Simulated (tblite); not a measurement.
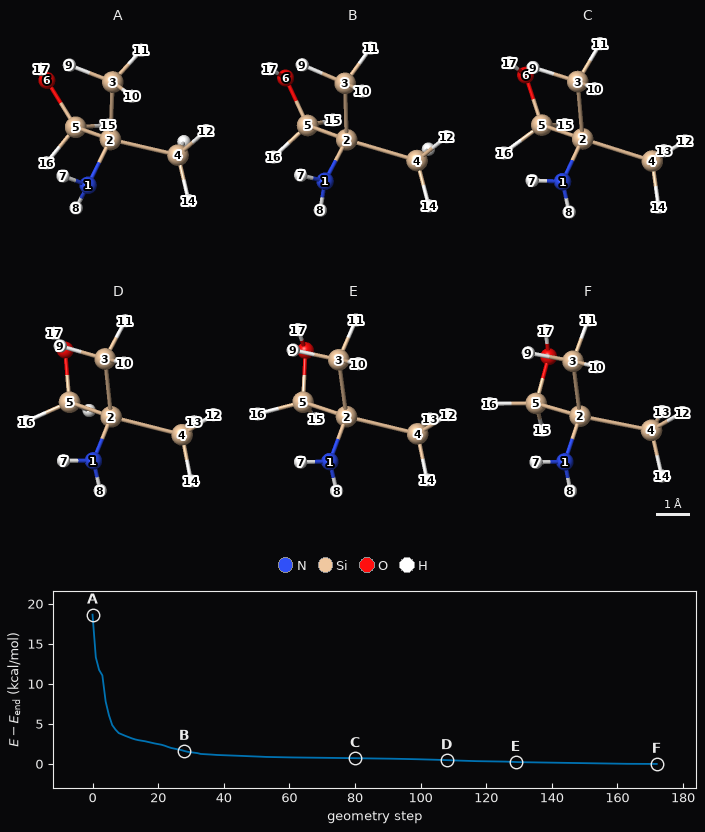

Frames of a relaxation of Si₄NH₁₁O, marked on the history of the run. A ball-and-stick model, seen from a free direction.

All numbers below come from GFN2-xTB geometry optimisation, gas phase in tblite. 

> Describe the path.

The atom that moves furthest after the best rigid fit is H17 (1.56 Å). Largest moves by element: H 1.56 Å, O 1.17 Å, Si 0.40 Å, N 0.22 Å. Near-neighbour distances that change, for instance: Si2–Si5 2.215 → 2.341 Å, Si2–Si4 2.222 → 2.337 Å, Si2–Si3 2.238 → 2.341 Å, Si5–O6 1.710 → 1.634 Å. Among the angles between lasting bonds that change: Si2–Si5–H15 107.2° → 117.9°, Si2–Si3–H10 106.5° → 116.5°, O6–Si5–H15 109.1° → 99.7°. Among other motions, groups turn about Si2–Si5 by about 60°, Si5–O6 by about 45°, N1–Si2 by about 30°. Over 172 geometry steps the energy falls by 18.7 kcal/mol. From step 0 to 28: H15 moves most (0.45 Å), energy −17.0 kcal/mol. From step 28 to 80: H8 moves most (0.47 Å), energy −0.90 kcal/mol. From step 80 to 108: H17 moves most (0.49 Å), energy −0.25 kcal/mol. From step 108 to 129: H17 moves most (0.39 Å), energy −0.23 kcal/mol. From step 129 to 172: H17 moves most (0.60 Å), energy −0.24 kcal/mol.

```
step  E − E(0), kcal/mol
   0                0.00
   1               -5.33
   2               -6.90
   3               -7.59
   4              -10.85
   5              -12.56
   6              -13.79
   7              -14.36
   8              -14.80
   9              -14.97
  10              -15.14
  19              -16.09
  27              -16.91
  36              -17.47
  44              -17.61
  53              -17.77
  61              -17.84
  70              -17.87
  78              -17.91
  87              -17.98
  95              -18.02
 104              -18.12
 112              -18.24
 121              -18.32
 129              -18.41
 138              -18.49
 146              -18.54
 155              -18.59
 163              -18.63
 172              -18.65
```

The GFN2-xTB geometry optimisation behind this (17 atoms in its input) took 1.1 s on one thread of AMD EPYC 9R45, with a peak memory of 0.18 GiB. The host was shared with other jobs, which can slow a run.
